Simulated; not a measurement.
## Electronic structure of H5NPSi (SMILES N[SiH2][PH]) (doublet) in real space

```xyz
8

N    -0.2838   -0.7356   -0.3285
P     2.6551    0.9691   -0.7097
Si    0.4638    0.5612   -1.2060
H    -0.4724   -0.6185    0.6631
H    -0.0012   -1.6923   -0.5216
H    -0.3109    1.8067   -0.9201
H     0.3768    0.2330   -2.6612
H     2.6972    2.0417   -1.6651
```

Geometry: B3LYP-D3(BJ)/def2-SVP.

Method: isolated molecule in a Gaussian basis; Kohn-Sham density functional theory, functional PBE0.

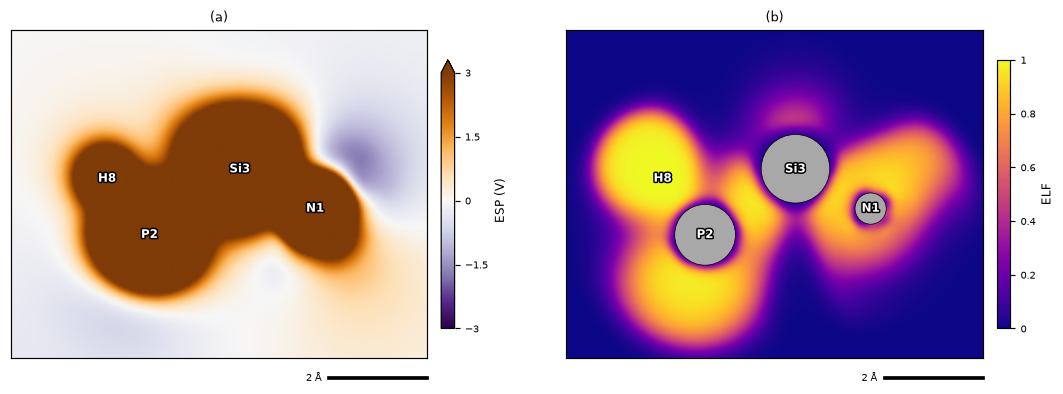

Figure 1. (a) electrostatic potential; (b) ELF on the plane of atoms Si3, P2 and H8. Grey discs cover the atomic cores in the ELF map.

### Describe what can be read from this map.

The plane passes through N, P, Si and H nuclei. Si–N (1.74 Å): the ELF peaks at about 0.90 between the atoms; a polar covalent bond. Si–P (2.28 Å): the ELF peaks at about 0.95 between the atoms; a shared electron pair. P–H (1.44 Å): the ELF climbs to about 1 towards the hydrogen, as it does in any bond to H. The ELF also peaks beside P2 and N1, away from the bonds: non-bonding electrons, paired or unpaired. In this plane, outside the dense part of the molecule, the potential is most negative (−1.7 V) near N1.

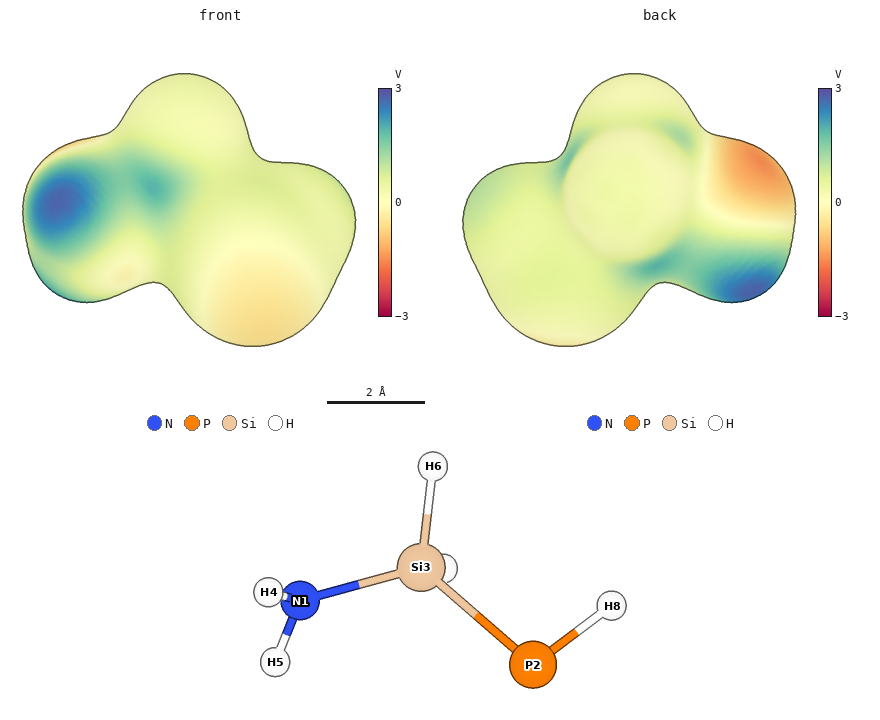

Figure 2. The electrostatic potential painted on the density surface at 0.004 e/bohr³, seen from the front and from behind; the colour scale runs from red (negative) to blue (positive). The bare structure is drawn below in the same view.

### Where is the surface potential most negative and most positive?

The most negative region (about −1.4 V) lies over N1, the most positive (about +2.7 V) over H4 and H5. N1 is a likely acceptor of a hydrogen bond.

### What dipole moment does the calculation give?

Its dipole moment is 0.97 D.

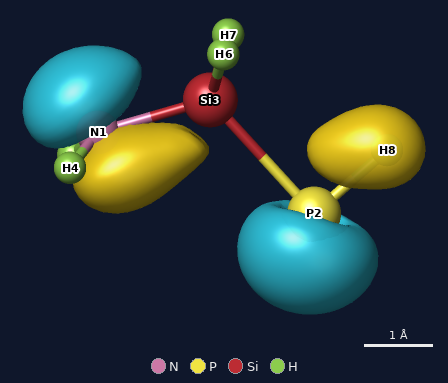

Figure 3. The HOMO−1 (β) at ±0.15 Å⁻³ᐟ² (yellow and cyan are the two phases), seen across its widest extent.

### Describe this orbital and give its energy.

Its weight (Hirshfeld) is mainly on P2 (about 40 %), N1 (about 35 %), Si3 (about 10 %) and H8 (about 10 %); largely a combination of lone pairs on P2 and N1. Its energy is −8.24 eV.

The run behind this (8 atoms in its input) took 19 s (wall time) on one thread of Intel Xeon at 2.5 GHz (Skylake/Cascade Lake). Command: `dft run input.yaml --threads 1 --pin off --max-ram 2610MiB --events-out events.jsonl --progress --plain --runs-dir runs`. The host was shared, so the time is rough. The program was a development build.
